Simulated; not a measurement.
The input:

```
crystal:
  lattice:
    - [2.606466, 5.291912, 3.466405]
    - [7.93479, 0.001561, 0.062818]
    - [-0.096765, 0.079629, -6.753253]
  atoms:
    - { symbol: B, position: [0.214571, 0.713534, 0.941136] }
    - { symbol: B, position: [0.824341, 0.254796, 0.065671] }
    - { symbol: Br, position: [0.398087, 0.823182, 0.863736] }
    - { symbol: Br, position: [0.64726, 0.181159, 0.146989] }
    - { symbol: Br, position: [0.292487, 0.685222, 0.212753] }
    - { symbol: Br, position: [0.717363, 0.324058, 0.781534] }
    - { symbol: Li, position: [0.408834, 0.336713, 0.325907] }
    - { symbol: Li, position: [0.584878, 0.637431, 0.637177] }
    - { symbol: Cd, position: [0.161877, 0.238159, 0.740569] }
    - { symbol: Cd, position: [0.803142, 0.777043, 0.212163] }
    - { symbol: Br, position: [0.033873, 0.334977, 0.276588] }
    - { symbol: Br, position: [0.968249, 0.673692, 0.710595] }
kpoints:
  mp_grid: { grid: [4, 3, 3], shift: [0.0, 0.0, 0.5] }
magnetization:
  spin_polarized: false
scf:
  occupations: { method: fermi_dirac, width: 0.0254 }
  lower_state_search: "off"
  max_iter: 200
hamiltonian:
  pseudopotentials: { kind: paw }
  xc: lda
basis:
  ecutwfc: 420
  fft_grid_basis: typed
output:
  forces: true
  stress: true
  eigenvalues: true
  bader: true
  populations: true
  elf: true
  write_potential: true
  volumetric_format: npy
  dos:
    e_range: [-12, 8]
    de: 0.05
    projected: { site_lists: { B: [B], Br: [Br], Cd: [Cd], Li: [Li] } }
checkpoint:
  read: saved_state
```

What will the density of states look like?

It is a metal. The density of states at the Fermi level is about 5.4 per eV and cell (mean within 0.25 eV), or 0.45 per atom. By projected weight, the states within 0.3 eV of the Fermi level are B 2p (55 %) and Br 4p (25 %); the projections cover about 80 % of the total there. Over the range shown, the centre of the Cd 4d weight lies 8.9 eV below the Fermi level, and the shell is essentially full. The tallest peak in the window is at −8.9 eV; by projected weight it is Cd 4d almost alone.

The structure was built from a prototype or by substitution, so it need not be a known phase. The atoms aren't at rest in this cell (largest force 9.6 eV/Å), so the relaxed material can differ. The cell is at 13 GPa in this functional.

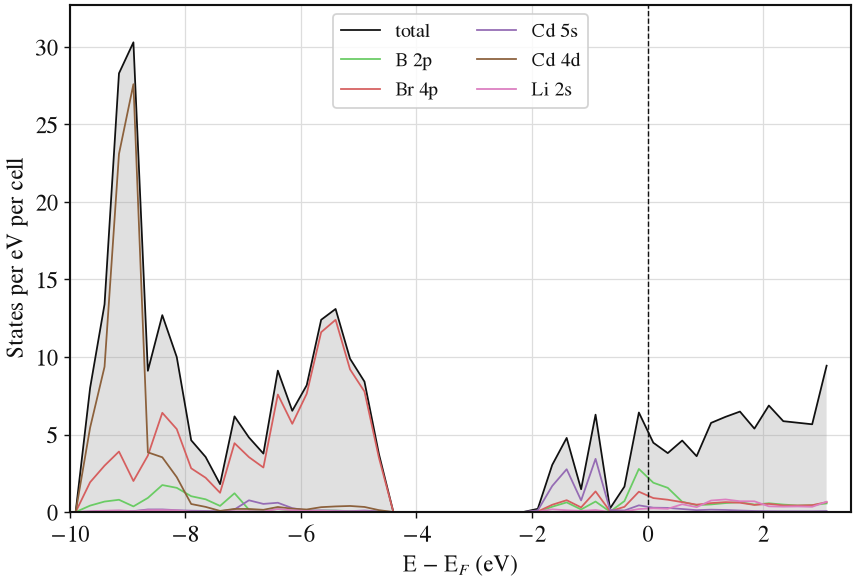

Density of states. Energies are counted from the Fermi level. The partial curves are projected on Löwdin-orthogonalised atomic shells; they sum to less than the total at higher energies, where shells without a projector contribute.

Cost: the run behind this (12 atoms in its input) took 80 s of wall time on 2 threads (processor not recorded). The program was a development build.
